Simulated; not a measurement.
# Calculations on C3H7FO

### Relaxation

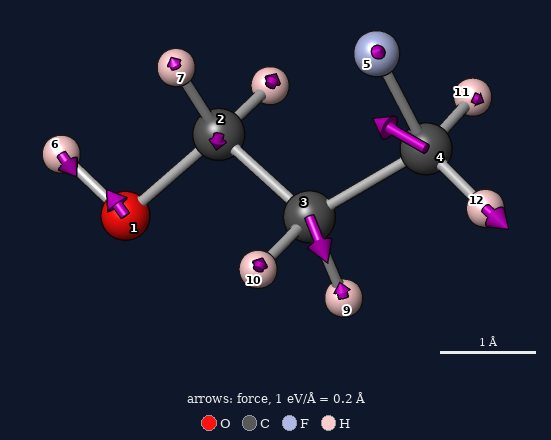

Starting geometry of C₃H₇FO with the computed forces as purple arrows. Style: ball-and-stick. Shown at a tilt.

The run was meant to prepare an end point of a later path (torsion) calculation, from a guessed geometry; whether the relaxed structure still is that end point isn't judged here.

Theory: RKS B3LYP-D4/6-31G*. (no spin polarisation; force threshold 0.015 eV/Å; at most 40 steps)

What follows when this structure is relaxed?

It isn't relaxed: the largest force vector, on a C atom, is 3.78 eV/Å. The final displacements follow the starting forces only in part (cosine between the two patterns 0.53). The largest moves after the best rigid fit, 0.070 Å, are those of O and H atoms. By element the largest moves are O 0.070 Å, H 0.069 Å, C 0.056 Å, F 0.039 Å. Among the contacts that change: C–H 1.042 → 1.096 Å, H–O 1.006 → 0.969 Å, C–H 1.130 → 1.098 Å, C–C 1.494 → 1.523 Å. Bond angles that change, for instance: H–C–H 114.9° → 108.6°, H–C–H 101.1° → 107.2°, C–O–H 103.3° → 107.9°. Over 5 geometry steps the energy falls by 0.267 eV. The largest force component goes from 3.5 to 0.015 eV/Å. Cost: 24 s on 1 thread of Intel(R) Xeon(R) Platinum 8488C (Sapphire Rapids), on a shared host, peak memory 0.19 GiB.

### Relaxation

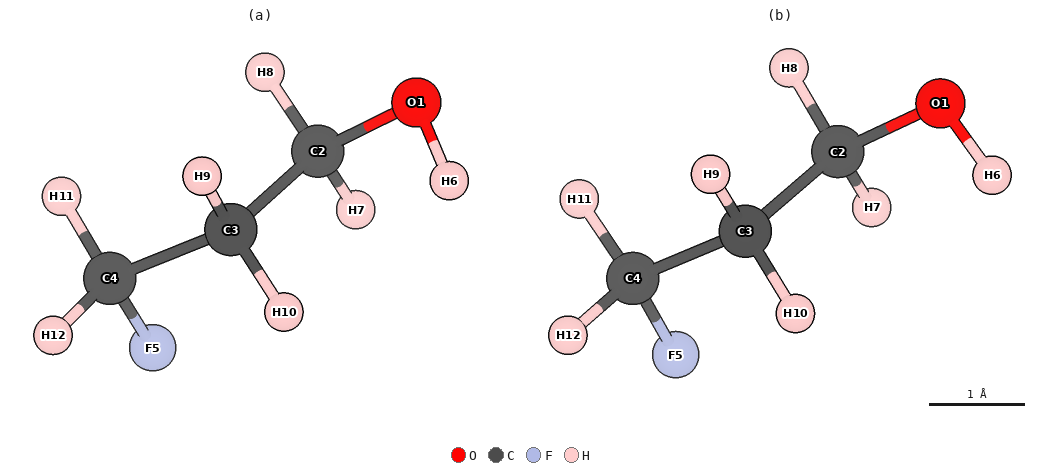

The structure of C3H7FO before (left) and after (right) a relaxation, at one scale.

A ball-and-stick model, seen from a free direction.

The run was meant to prepare an end point of a later path (torsion) calculation, from a guessed geometry; whether the relaxed structure still is that end point isn't judged here.

Computed with RKS B3LYP-D4/6-31G*. (no spin polarisation; force threshold 0.015 eV/Å; at most 40 steps)

Q: Describe what moved and what it gained.

A: Over 7 geometry steps the energy falls by 0.302 eV. Largest force component: 2.9 eV/Å at the start, 0.0067 eV/Å at the end. H6 moves most after the best rigid fit: 0.31 Å. Largest moves by element: H 0.31 Å, C 0.09 Å, F 0.08 Å, O 0.04 Å. Among the contacts that change: C4–H12 1.042 → 1.097 Å, O1–H6 1.006 → 0.970 Å, C2–C3 1.494 → 1.530 Å, C3–H9 1.130 → 1.097 Å. Bond angles that change, for instance: H11–C4–H12 114.9° → 108.6°, H9–C3–H10 101.1° → 107.1°, O1–C2–C3 107.7° → 112.5°.

### Path

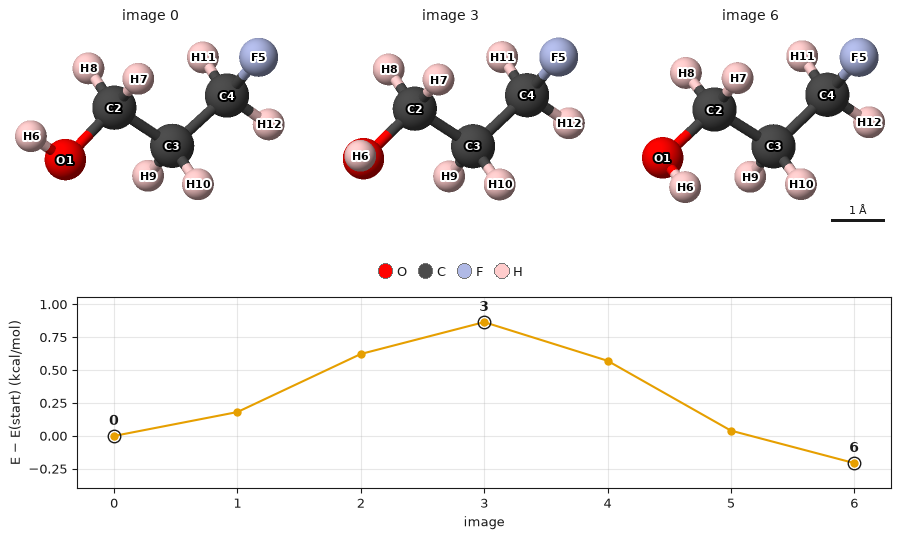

A search for the minimum-energy path of C3H7FO by the nudged elastic band. Images are numbered from 0 (start) to 6 (end). Style: ball-and-stick. Shown at a tilt.

The calculation used RKS B3LYP-D4/6-31G*. Set-up: 5 movable images; climbing image; force threshold 0.03 eV/Å; iteration limit 60; starting path by image-dependent pair potential.

### Describe the mechanism and the energy profile.

The motion is a rotation about the O1–C2 bond by about 110°. No bond forms or breaks between the ends. Bond angles that change up to the highest image, for instance: O1–C2–C3 107.6° → 110.0°, O1–C2–H8 111.3° → 108.9°. The energy climbs by 0.86 kcal/mol to image 3 and then falls by 1.07 kcal/mol, so the end point sits at −0.21 kcal/mol. The band converged in 5 iterations. The largest component of the band force went from 0.61 to 0.025 eV/Å. The climbing image converged on the top of the path. Its vibrational analysis gives one imaginary mode (285i cm⁻¹), as a transition state must have.
